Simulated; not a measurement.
**C2H4InN (SMILES [InH2][C]1=NC1): density, localisation and related maps**

Input

```
crystal:
  periodic: [false, false, false]
  atoms:
    - {symbol: In, position_ang: [-0.954290, 1.598746, -0.192745]}
    - {symbol: C, position_ang: [0.375620, -0.039250, 0.166976]}
    - {symbol: N, position_ang: [1.501910, -0.334811, 0.639837]}
    - {symbol: C, position_ang: [0.698788, -1.475167, 0.094202]}
    - {symbol: H, position_ang: [-0.837163, 2.375133, -1.716268]}
    - {symbol: H, position_ang: [-2.096483, 1.956659, 1.033982]}
    - {symbol: H, position_ang: [1.037051, -1.912658, -0.841268]}
    - {symbol: H, position_ang: [0.274567, -2.168652, 0.815273]}
basis:
  gaussian: {orbitals: def2-TZVPP}
hamiltonian: {xc: pbe0, dispersion: d4}
output: {orbitals: {seedname: orbitals}}
```

Launched as:

```sh
dft run in.yaml --threads 2 --pin off --events-out ev --progress --plain --max-ram 4352MiB
```

Geometry: PBE0-D4/def2-TZVP; core potentials replace the inner electrons of In.

All numbers below come from RKS PBE0-D4/def2-TZVPP.

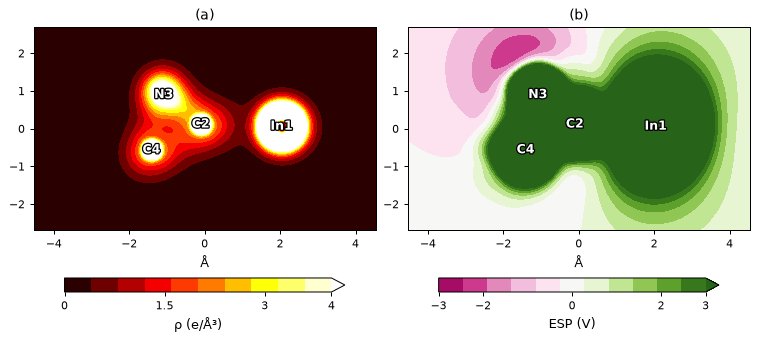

Figure 1. (a) electron density; (b) electrostatic potential on the plane of atoms In1, C2 and N3.

Read the bonding off the picture.

- The section cuts through In, C and N sites.
- C–N (1.26 Å): ρ at the midpoint is about 2.9 e/Å³.
- C–C (1.47 Å): ρ at the midpoint is about 1.7 e/Å³.
- C–In (2.14 Å): ρ is about 0.68 e/Å³ halfway.
- In this plane, outside the dense part of the molecule, the potential is most negative (−2.3 V) near N3.

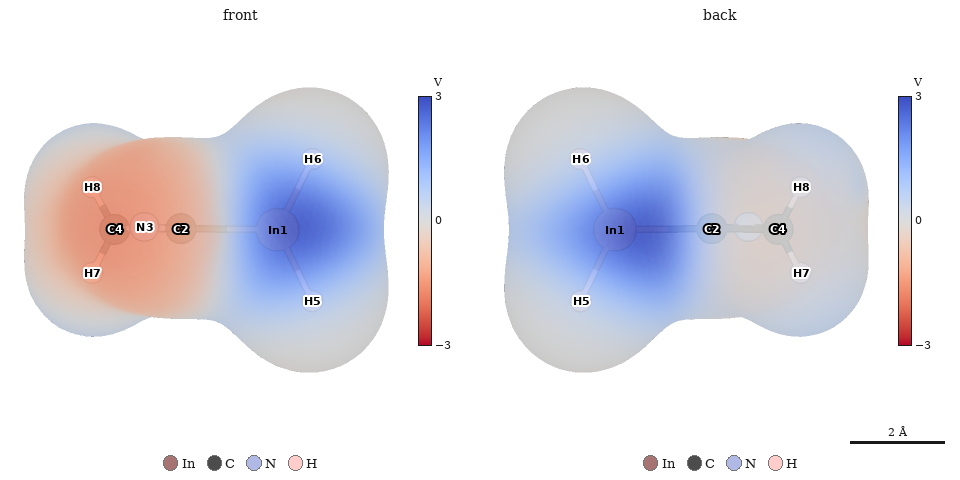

Figure 2. The molecular electrostatic potential painted on the density surface at 0.001 e/bohr³, seen from the front and from behind; the colour scale runs from red (negative) to blue (positive).

Describe the electrostatic potential map.

The most negative region (about −1.6 V) lies over N3, the most positive (about +2.7 V) over In1. N3 is a likely acceptor of a hydrogen bond.

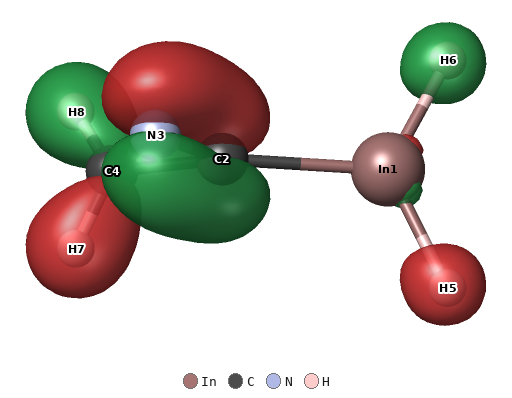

Figure 3. The HOMO−1 at ±0.15 Å⁻³ᐟ² (green and red are the two phases), seen at a tilt.

What is the character of this orbital?

It lies mainly on N3 (about 30 %), C2 (about 20 %), C4 (about 15 %), H8 (about 10 %), H7 (about 10 %) and In1 (about 10 %). Its energy is −8.08 eV.

The PBE0-D4/def2-TZVPP single point behind this (8 atoms in its input) took 3.8 s (wall time) on 2 threads of Arm Neoverse V1. The host was shared, and the program was a development build.
